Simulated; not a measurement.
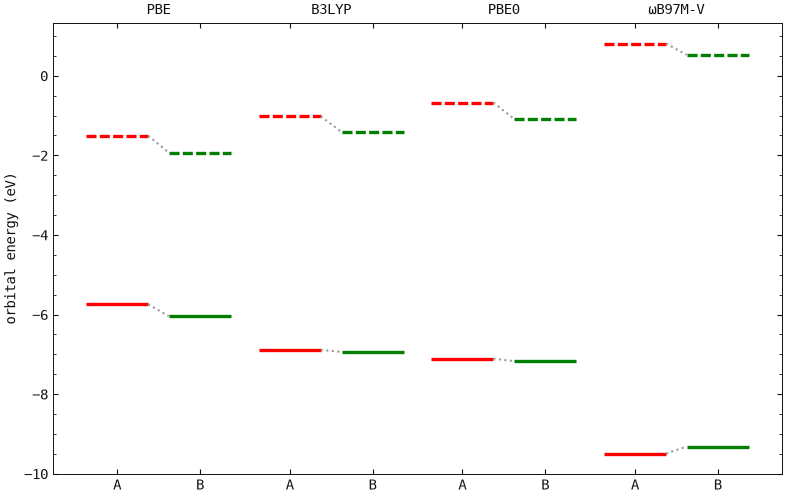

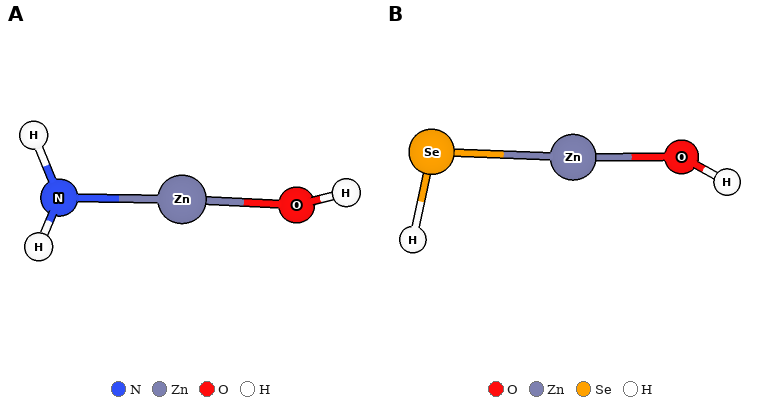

One change: A, ZnNH₃O (SMILES [NH2][Zn][OH]), becomes B, ZnH₂SeO (SMILES [OH][Zn][SeH]). NH₂ on Zn is replaced by SeH. HOMO (solid) and LUMO (dashed) computed in def2-TZVPP at PBE0-D4/def2-TZVP geometries, both minima by their frequencies, gas phase. Empty levels above zero depend strongly on the basis.

What does the change do to HOMO and LUMO?

PBE: the HOMO falls by 0.30 eV, the LUMO falls by 0.43 eV, and the separation goes from 4.24 to 4.11 eV. B3LYP: the HOMO falls by 0.05 eV, the LUMO falls by 0.39 eV, and the separation goes from 5.87 to 5.53 eV. PBE0: the HOMO falls by 0.06 eV, the LUMO falls by 0.41 eV, and the separation goes from 6.43 to 6.09 eV. ωB97M-V: the HOMO rises by 0.18 eV, the LUMO falls by 0.28 eV, and the separation goes from 10.30 to 9.84 eV.

Do the functionals agree on the effect?

Not on every direction; the HOMO shift lies between −0.30 and 0.18 eV and the LUMO shift between −0.43 and −0.28 eV, while the separations themselves differ by up to 6.1 eV between functionals.
